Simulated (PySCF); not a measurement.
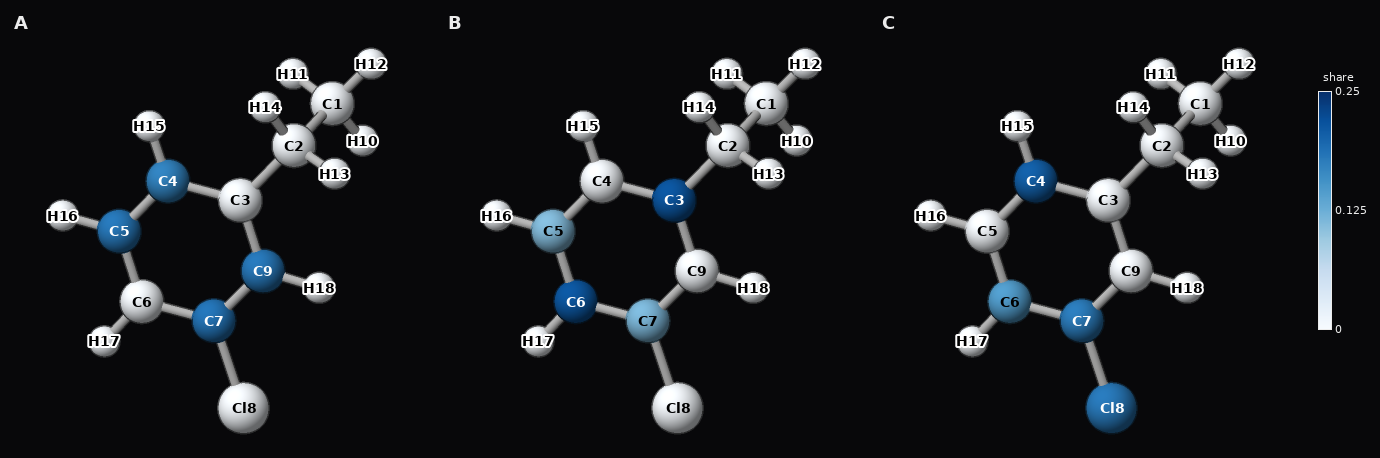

Each panel colours the atoms by their Löwdin share in one orbital (up to four of the largest shares; other atoms are shown as zero). The geometry was computed by an optimisation with PBE0-D3(BJ)/def2-SVP. No frequency run is at hand to confirm it as a minimum. Level of theory: B3LYP/def2-SVPD in water (IEF-PCM) (PySCF 2.14.0).

> The panels show the HOMO, LUMO, LUMO+1, in some order. Which is which?

A: LUMO, −0.70 eV; C7 0.18, C9 0.18, C5 0.18, C4 0.17
B: LUMO+1, −0.65 eV; C3 0.21, C6 0.21, C7 0.11, C5 0.11
C: HOMO, −6.85 eV; C4 0.20, Cl8 0.18, C7 0.18, C6 0.14

The TDDFT B3LYP/def2-SVPD run behind this (18 atoms in its input) needed 56 s of wall time on one thread (processor not recorded).
